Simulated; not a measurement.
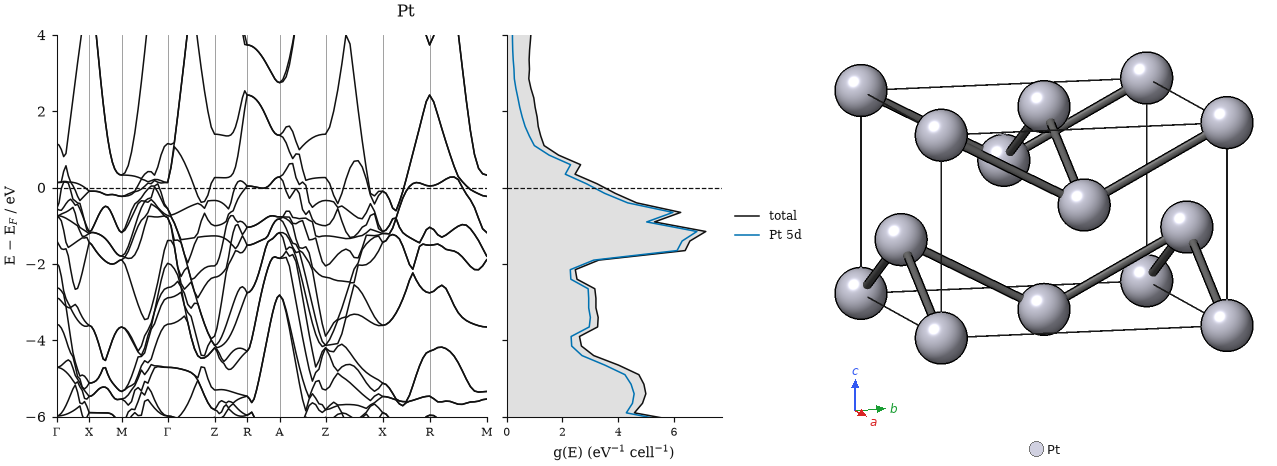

Band structure and density of states, beside the structure. Energies are counted from the Fermi level. The path runs straight from each named point to the next. The partial curves are projected on Löwdin-orthogonalised atomic shells.

Calculation on Pt, space group P4/nmm (No. 129), 4 atoms in the cell.

Level of theory: DFT with PBE, PAW plane waves, no spin polarisation, 8×8×12 k mesh, 420 eV cutoff.

Is there a gap at the Fermi level?

A metal: 4 bands cross the Fermi level along this path.

Which states dominate at the Fermi level?

By projected weight, the states within 0.3 eV of the Fermi level are Pt 5d almost alone.

What is the density of states at the Fermi level?

The density of states at the Fermi level is about 3.6 per eV and cell (mean within 0.25 eV), or 0.89 per atom.

The structure was built from a prototype or by substitution, so it need not be a known phase. The atoms aren't at rest in this cell (largest force 6.6 eV/Å), so the relaxed material can differ. The cell is at 114 GPa in this functional. Spin-orbit coupling is left out, which matters for Pt.

The run behind this (4 atoms in its input) took 61 s of wall time on one thread (processor not recorded). Command: `dft run input.yaml --threads 1 --pin off --max-ram 2560MiB --backend cpu --events-out ev --progress --plain --runs-dir out`. The program was a development build.
